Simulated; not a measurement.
**What a change does: single-point calculation on Mg**

System: Mg (2 atoms in the cell).
Method of the first run: DFT, HSE06, plane waves (420 eV) with PAW, scalar-relativistic, no spin polarisation.

The geometry comes from this level: PBE. Text and figures count atoms from 1; the logs count them from 0 in places.

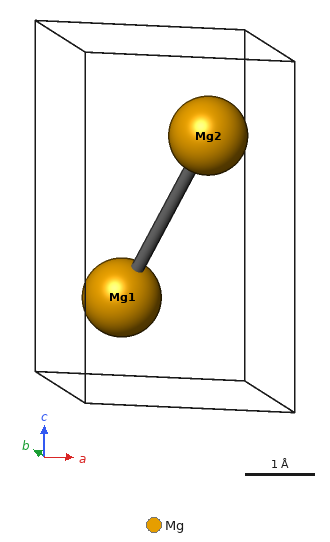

Figure 1. The structure (ball-and-stick view of the cell of the calculation, seen slightly off an axis; atoms are numbered from 1 in the order of the input).

**The input, the first run**
```yaml
crystal:
  lattice:
    - [3.195311764, 0.0, 0.0]
    - [-1.597655882, 2.7672211606, 0.0]
    - [0.0, 0.0, 5.1879445813]
  atoms:
    - { symbol: Mg, position: [0.3333333333, 0.6666666667, 0.25] }
    - { symbol: Mg, position: [0.6666666667, 0.3333333333, 0.75] }
hamiltonian:
  xc: hse06
  pseudopotentials:
    kind: paw
    paw:
      Mg: "pseudopotentials/Mg.paw"
basis:
  ecutwfc: 420
  fft_grid_basis: typed
kpoints:
  mp_grid: { grid: [6, 6, 3], shift: [0, 0, 0] }
magnetization:
  spin_polarized: false
scf:
  occupations: { method: fermi_dirac, width: 0.1 }
```

Hardware: 4 threads of an x86-64 CPU, shared host.

**Output, shortened to warnings, some set-up lines, iterations and results (the first run)**
```
Basis set: ecut = 420 eV, 917 PW (Γ)
Symmetry: 24 space group operations
k-points: 14 of 108
Initial density: superposition of atomic densities (neutral atoms: chi_scale 0, normalization atom), corrected by the library's trained network
[...]
SCF iter   1: F=—  HF=-3847.530187 eV  |F-HF|=—  |Δ(HF+E_count)|=         —  Δρ=8.19e-4  dr2=3.54e-4  ethr=1.77e-3  ⟨swp⟩=12.0  Hψ=1026  notcnv=0
SCF iter   2: F=—  HF=-3847.530286 eV  |F-HF|=—  |Δ(HF+E_count)|=   9.97e-5  Δρ=3.92e-4  dr2=7.63e-5  ethr=1.77e-6  ⟨swp⟩=3.8  Hψ=487  notcnv=0  defer=2
SCF iter   3: F=—  HF=-3847.530301 eV  |F-HF|=—  |Δ(HF+E_count)|=   1.42e-5  Δρ=2.06e-5  dr2=1.42e-7  ethr=6.67e-10  ⟨swp⟩=4.1  Hψ=1003  notcnv=0
SCF iter   4: F=—  HF=-3847.530301 eV  |F-HF|=—  |Δ(HF+E_count)|=   1.10e-7  Δρ=4.18e-6  dr2=3.00e-9  ethr=6.67e-10  ⟨swp⟩=3.1  Hψ=387  notcnv=0
SCF iter   5: F=-3847.530301 eV  HF=-3847.530301 eV  |F-HF|=1.46e-11  |Δ(HF+E_count)|=   3.58e-9  Δρ=3.13e-7  dr2=5.12e-11  ethr=1.50e-11  ⟨swp⟩=3.0  Hψ=494  notcnv=0
[... 5 lines ...]
SCF iter   5: F=-3848.058117 eV  HF=-3848.058117 eV  |F-HF|=5.90e-7  |Δ(HF+E_count)|=   2.73e-5  Δρ=4.52e-5  dr2=1.87e-6  ethr=1.82e-8  ⟨swp⟩=3.6  Hψ=451  notcnv=0  defer=2
SCF 2 stopped early in 5 iterations: F = -3848.058117 eV  dr2 = 1.87e-6
SCF iter   1: F=—  HF=-3848.057944 eV  |F-HF|=—  |Δ(HF+E_count)|=         —  Δρ=4.18e-5  dr2=5.79e-7  ethr=8.33e-7  ⟨swp⟩=3.4  Hψ=419  notcnv=0
SCF iter   2: F=-3848.057944 eV  HF=-3848.057944 eV  |F-HF|=1.24e-9  |Δ(HF+E_count)|=   2.53e-8  Δρ=9.74e-6  dr2=6.91e-8  ethr=1.10e-10  ⟨swp⟩=2.5  Hψ=938  notcnv=0  defer=4
SCF 3 converged in 2 iterations: F = -3848.057944 eV  dr2 = 6.91e-8
hybrid outer 2: dexx = +1.317e-7 eV, tail = 1.77e-7 eV, Δε = 2.59e-3 eV (about 4.20e-4 eV left of the loop's levels)
hybrid SCF converged: 2 outer / 7 inner (+5 warm-up), last move |dexx| = 1.32e-7 eV, tail = 1.77e-7 eV
Stability not checked: this state was not tested for a lower state beside it, because the functional holds exact exchange (a hybrid, or Hartree-Fock), whose exchange loop this test does not read (fock_operator; see scf.lower_state_search)
Free energy (F): -3848.057944 eV
Frozen-core exchange: fock
Harris-Foulkes:  -3848.057944 eV  (|F-HF|=1.24e-9)
Internal energy: -3848.024385 eV  (E = F + TS)
E sigma→0 (E₀):  -3848.041165 eV
Entropy (-TS):   -0.033559 eV (-16.780 meV/atom)
Fermi energy:    5.627159 eV
--- Per-component energies (eV) ---
  E_band       = -782.273841
  E_kinetic    = 149.779779
  E_local      = -3240.962622  (includes V_loc(G=0)·N_el)
  E_nonlocal   = 189.964578
  E_hartree    = 1158.425971
  E_xc         = -46.792780
  E_vxc        = -59.533112  (∫ρ·V_xc dr)
  E_exx        = -101.823111  (= α·E_x^exact, valence–valence)
  E_paw        = -492.807665  (= ΣΔE_a)
  E_vpaw       = 65.276671  (= ΣTr[D̂ρ^β])
  E_aug_tail   = -0.000007  (compensation charges beyond the density's cutoff)
  E_ewald      = -1463.738767
  E_core_change = -0.069762  (= ΣΔE_core)
  E_smearing   = -0.033559  (= −TS)
  E_closure    = 0.000000  (closes the sum)
  Σ components = -3848.057944   (vs F -3848.057944, Δ=4.55e-13)
  guard bands above this table: 1 of the run's 14 bands, where the rule asks 2: the bands that hold charge and the lowest empty level above them stay in the table. The solve was not asked for them (output.publish_guard_bands: true or output.eigenvalues: true publishes all)
```

The second run used a changed input.

**The two runs side by side**

```tsv
quantity	the first run	the second run
outcome	converged	converged
free energy per atom (eV)	−1924.0290	−1923.7660
energy per atom, smearing taken to zero (eV)	−1924.0206	−1923.7560
SCF iterations	12	6
irreducible k-points	14	14
plane waves at Γ	917	917
wall time (shared host)	6 s	2 s
```

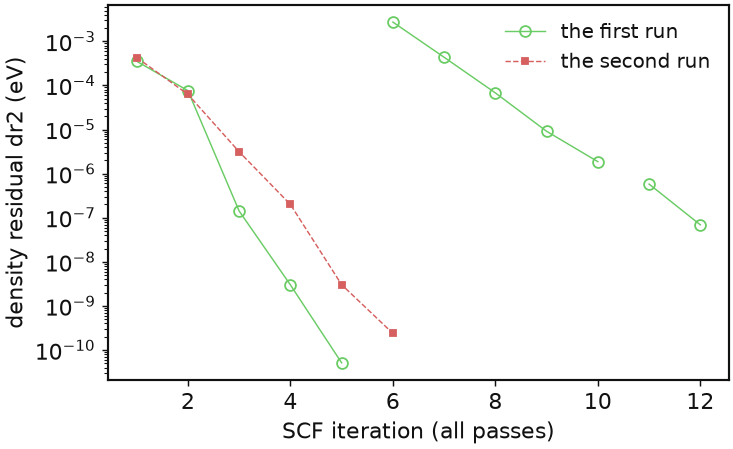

Figure 2. Convergence of the two runs: density residual dr2 against the SCF iteration. A break in a curve parts two SCF passes. The first run takes 12 iterations in all, and the second run takes 6.

What was changed in the input?

The change (lines with − go, lines with + come):
```diff
-  xc: hse06
+  xc: pbe
```

The total energies belong to different methods, so their difference says nothing on which is more stable or more accurate. The functional changes from HSE06 to PBE. The SCF takes 6 iterations against 12.

**Output (the second run)**
```
Engine: dft, x86_64-unknown-linux-gnu
Pseudopotentials: kind: paw
Pseudopotential: Mg, paw, valence charge 10, recommended cutoff 420 eV (normal), [file]
Functional definition: PBE
  parameter kappa = 0.804
  parameter beta = 0.06672455060314922
  exchange = pbe_x(kappa = kappa, mu = beta*pi^2/3)
  correlation = pbe_c(beta = beta)
Crystal: 2 atoms, lattice volume = 45.873 Å³
Basis set: ecut = 420 eV, 917 PW (Γ)
Bands: 14, of which v1, the nominal top of the filled ones, is band 10 counted from 1 (9 counted from 0)
Symmetry: 24 space group operations
Space group: P63/mmc (ITA 194), of the structure as read, at distance tolerance 3.6e-5 Å
k-points: 14 of 108
Non-local potential: Mg, projectors of the file, l = 0: 3, l = 1: 2, l = 2: 1
PAW form: soft (Blöchl's): semilocal exchange-correlation on the pseudo side does not see the compensation charge
PAW one-centre angular grid: Mg, 110 points (default); XC on 64 Gauss nodes
Initial density: superposition of atomic densities (neutral atoms: chi_scale 0, normalization atom), corrected by the library's trained network
Initial wavefunctions: pseudopotential atomic-orbital guess
Functional: x = pbe(κ = 0.804, μ = 0.2195149727645171), c = pbe(β = 0.06672455060314922)
SCF iter   1: F=—  HF=-3847.532284 eV  |F-HF|=—  |Δ(HF+E_count)|=         —  Δρ=8.94e-4  dr2=4.30e-4  ethr=1.77e-3  ⟨swp⟩=5.1  Hψ=1004  notcnv=0
preconditioner: auto → none  [insulator: Δε(μ)=0.320 eV  Ē_g=6.905 eV  σ=0.100 eV  W_gap=0.52  n_scr=8 (ndim 8)  ℏωp=11.0 eV  f_vac=0.000  D(μ)=1.24/eV (n_scr^D=2)  ε∞_Penn≈3.5]
SCF iter   2: F=—  HF=-3847.531896 eV  |F-HF|=—  |Δ(HF+E_count)|=   3.88e-4  Δρ=3.84e-4  dr2=6.28e-5  ethr=2.15e-6  ⟨swp⟩=2.1  Hψ=409  notcnv=0
SCF iter   3: F=—  HF=-3847.531908 eV  |F-HF|=—  |Δ(HF+E_count)|=   1.25e-5  Δρ=1.00e-4  dr2=3.13e-6  ethr=3.14e-7  ⟨swp⟩=2.4  Hψ=342  notcnv=0
SCF iter   4: F=—  HF=-3847.531909 eV  |F-HF|=—  |Δ(HF+E_count)|=   1.46e-7  Δρ=3.02e-5  dr2=2.00e-7  ethr=1.57e-8  ⟨swp⟩=2.9  Hψ=344  notcnv=0
iter 5 did not close the SCF: its close was put off for the readings that it lacked (scf_convergence_deferred on its scf_iter line)
SCF iter   5: F=-3847.531909 eV  HF=-3847.531909 eV  |F-HF|=3.93e-9  |Δ(HF+E_count)|=   1.52e-8  Δρ=3.27e-6  dr2=3.03e-9  ethr=1.00e-9  ⟨swp⟩=2.0  Hψ=339  notcnv=0
SCF iter   6: F=-3847.531909 eV  HF=-3847.531909 eV  |F-HF|=3.20e-10  |Δ(HF+E_count)|=   2.44e-9  Δρ=1.02e-6  dr2=2.38e-10  ethr=1.51e-11  ⟨swp⟩=1.0  Hψ=560  notcnv=0
SCF 1 converged in 6 iterations: F = -3847.531909 eV  dr2 = 2.38e-10
  greatest PAW one-centre occupation: 1.000 electrons in one spin orbital (limit 2), on the Mg atom at site 1 (counted from 0), in its partial waves of l = 0
SCF converged after 6 iterations
Free energy (F): -3847.531909 eV
Harris-Foulkes:  -3847.531909 eV  (|F-HF|=3.20e-10)
Internal energy: -3847.491954 eV  (E = F + TS)
E sigma→0 (E₀):  -3847.511931 eV
Entropy (-TS):   -0.039954 eV (-19.977 meV/atom)
Fermi energy:    5.644890 eV
--- Per-component energies (eV) ---
  E_band       = -714.728294
  E_kinetic    = 149.782984
  E_local      = -3239.982417  (includes V_loc(G=0)·N_el)
  E_nonlocal   = 191.315979
  E_hartree    = 1156.981496
  E_xc         = -56.826025
  E_vxc        = -73.306176  (∫ρ·V_xc dr)
  E_paw        = -585.025197  (= ΣΔE_a)
  E_vpaw       = -56.502282  (= ΣTr[D̂ρ^β])
  E_aug_tail   = -0.000007  (compensation charges beyond the density's cutoff)
  E_ewald      = -1463.738767
  E_smearing   = -0.039954  (= −TS)
  E_closure    = 0.000000  (closes the sum)
  Σ components = -3847.531909   (vs F -3847.531909, Δ=0.00e0)
```
